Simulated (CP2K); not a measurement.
# C2HF2O (SMILES O=[C]C(F)F): GFN1-xTB

Aim: the vertical electron affinity of C2HF2O at GFN1-xTB, from 2 runs. 

The calculation is run with CP2K 2026.2.

### Step 1. The structure to begin with

The species is C2HF2O (6 atoms), meant as a doublet with charge 0. SMILES: `O=[C]C(F)F`. The coordinates come from a GFN2-xTB relaxation. This is one conformer, not always the lowest.

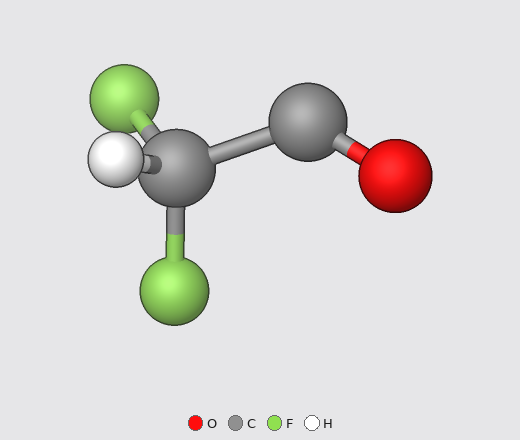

Viewed from a chosen angle; oxygen red, carbon grey, fluorine green, hydrogen white.

### Step 2. The energy at GFN1-xTB

File molecule.pdb:

```
HETATM    1 O    MOL A   1       0.874  -1.727   0.579  1.00  0.00           O
HETATM    2 C    MOL A   1       0.911  -0.611   0.202  1.00  0.00           C
HETATM    3 C    MOL A   1      -0.197   0.372  -0.083  1.00  0.00           C
HETATM    4 F    MOL A   1      -1.316  -0.218  -0.569  1.00  0.00           F
HETATM    5 F    MOL A   1       0.178   1.292  -0.989  1.00  0.00           F
HETATM    6 H    MOL A   1      -0.450   0.893   0.860  1.00  0.00           H
END
```

File qs.inp:

```
&FORCE_EVAL
  METHOD Quickstep
  &DFT
    MULTIPLICITY 2
    UNRESTRICTED_KOHN_SHAM T
    &QS
      METHOD XTB
      EPS_DEFAULT 1.0E-10
      &XTB
        GFN_TYPE TBLITE
        &TBLITE
          METHOD GFN1
        &END TBLITE
        CHECK_ATOMIC_CHARGES F
      &END XTB
    &END QS
    &POISSON
      PERIODIC NONE
      POISSON_SOLVER ANALYTIC
    &END POISSON
    &SCF
      SCF_GUESS ATOMIC
      EPS_SCF 1.0E-06
      MAX_SCF 150
      ADDED_MOS 2
      &DIAGONALIZATION
        ALGORITHM STANDARD
      &END DIAGONALIZATION
      &MIXING
        METHOD DIRECT_P_MIXING
        ALPHA 0.4
      &END MIXING
      &SMEAR ON
        METHOD FERMI_DIRAC
        ELECTRONIC_TEMPERATURE [K] 300
      &END SMEAR
    &END SCF
    &PRINT
      &MOMENTS
        PERIODIC F
        REFERENCE COM
        MAX_MOMENT 1
      &END MOMENTS
      &MO ON
        ENERGIES T
        OCCUPATION_NUMBERS T
        NDIGITS 6
        &EACH
          QS_SCF 0
        &END EACH
        ADD_LAST NUMERIC
      &END MO
      &HIRSHFELD OFF
      &END HIRSHFELD
    &END PRINT
  &END DFT
  &SUBSYS
    &CELL
      ABC 14.2 15 13.8
      PERIODIC NONE
    &END CELL
    &TOPOLOGY
      COORD_FILE_NAME molecule.pdb
      COORD_FILE_FORMAT PDB
      CONN_FILE_FORMAT OFF
      &CENTER_COORDINATES
      &END CENTER_COORDINATES
    &END TOPOLOGY
  &END SUBSYS
&END FORCE_EVAL

&GLOBAL
  PROJECT_NAME qs
  RUN_TYPE ENERGY
  PRINT_LEVEL MEDIUM
&END GLOBAL
```

On the command line:

```sh
$ OMP_NUM_THREADS=1 cp2k.psmp -i qs.inp -o qs.out
```

The log of the run:

```text
CP2K| version string:                                       CP2K version 2026.2
[...]
 GLOBAL| Method name                                                        CP2K
[...]
 GLOBAL| Run type                                                         ENERGY
[...]
                             - Atoms:                                          6
[...]
                             - Spherical basis functions:                     22
[...]
 Number of electrons:                                                         15
[...]
  *** SCF run converged in    15 steps ***
[...]
  Fermi energy:                                                -0.38951450199560
[...]
 TB_DIPOLE| Moment [Debye]          0.69090673       1.69267207       1.32899402
 TB_DIPOLE| Derivative [a.u.]       0.00000000       0.00000000       0.00000000
[...]
 ENERGY| Total FORCE_EVAL ( QS ) energy [hartree]            -19.649890504732561
[...]
```

Wall time 0.22 s (1 thread of Arm Neoverse V2, shared host).

### Step 3. The singlet anion

molecule.pdb is that of step 2.

File run.inp:

```
&GLOBAL
  PROJECT_NAME run
  RUN_TYPE ENERGY
  PRINT_LEVEL MEDIUM
&END GLOBAL

&FORCE_EVAL
  METHOD Quickstep
  &DFT
    CHARGE -1
    MULTIPLICITY 1
    # Quickstep
    &QS
      METHOD XTB
      EPS_DEFAULT 1.0E-10
      &XTB
        GFN_TYPE TBLITE
        &TBLITE
          METHOD GFN1
        &END TBLITE
        CHECK_ATOMIC_CHARGES F
      &END XTB
    &END QS
    &POISSON
      PERIODIC NONE
      POISSON_SOLVER ANALYTIC
    &END POISSON
    # SCF settings
    &SCF
      SCF_GUESS ATOMIC
      EPS_SCF 1.0E-06
      MAX_SCF 150
      ADDED_MOS 4
      &DIAGONALIZATION
        ALGORITHM STANDARD
      &END DIAGONALIZATION
      &MIXING
        METHOD DIRECT_P_MIXING
        ALPHA 0.4
      &END MIXING
      &SMEAR ON
        METHOD FERMI_DIRAC
        ELECTRONIC_TEMPERATURE [K] 300
      &END SMEAR
    &END SCF
    &PRINT
      &MOMENTS
        PERIODIC F
        REFERENCE COM
        MAX_MOMENT 1
      &END MOMENTS
      &MO ON
        ENERGIES T
        OCCUPATION_NUMBERS T
        NDIGITS 6
        &EACH
          QS_SCF 0
        &END EACH
        ADD_LAST NUMERIC
      &END MO
      &HIRSHFELD OFF
      &END HIRSHFELD
    &END PRINT
  &END DFT
  # structure
  &SUBSYS
    &CELL
      ABC [angstrom] 14.2 15 13.8
      PERIODIC NONE
    &END CELL
    &TOPOLOGY
      COORD_FILE_NAME molecule.pdb
      COORD_FILE_FORMAT PDB
      CONN_FILE_FORMAT OFF
      &CENTER_COORDINATES
      &END CENTER_COORDINATES
    &END TOPOLOGY
  &END SUBSYS
&END FORCE_EVAL
```

On the command line:

```sh
$ OMP_NUM_THREADS=1 cp2k.psmp -i run.inp -o run.out
```

The log of the run:

```text
CP2K| version string:                                       CP2K version 2026.2
[...]
 GLOBAL| Method name                                                        CP2K
[...]
 GLOBAL| Run type                                                         ENERGY
[...]
                             - Atoms:                                          6
[...]
                             - Spherical basis functions:                     22
[...]
 Number of electrons:                                                         30
[...]
  *** SCF run converged in    14 steps ***
[...]
  Fermi energy:                                                -0.01409204983029
[...]
 TB_DIPOLE| Moment [Debye]         -1.17960734       3.36176509      -0.62913749
 TB_DIPOLE| Derivative [a.u.]       0.00000000       0.00000000       0.00000000
[...]
 ENERGY| Total FORCE_EVAL ( QS ) energy [hartree]            -19.861576244829621
[...]
```

Run time: 0.2 s. Hardware: 1 thread of Arm Neoverse V2, shared host.

### Step 4. What came out

Level: GFN1-xTB.

| quantity | value |
| --- | --- |
| doublet C2HF2O: total energy | -19.64989 Eh |
| doublet C2HF2O: dipole moment (from atomic charges alone) | 2.26 D |
| doublet C2HF2O: HOMO energy (highest over α and β) | -10.91 eV |
| doublet C2HF2O: LUMO energy (lowest over α and β) | -10.29 eV |
| singlet anion: total energy | -19.86158 Eh |
| singlet anion: HOMO energy | -1.28 eV |
| singlet anion: LUMO energy | 0.50 eV |
| singlet anion: HOMO–LUMO gap | 1.78 eV |
| vertical electron affinity (to the singlet anion) | 5.760 eV |

What this shows: At fixed nuclei the extra electron is bound by 5.76 eV (556 kJ/mol). A minimal valence basis can't be trusted even for the sign of an electron affinity. No empirical shift is applied, and without it xTB methods put this difference several eV too high. The dipole (doublet C2HF2O) comes from point charges on the atoms alone, without atomic dipoles, so it is partial.
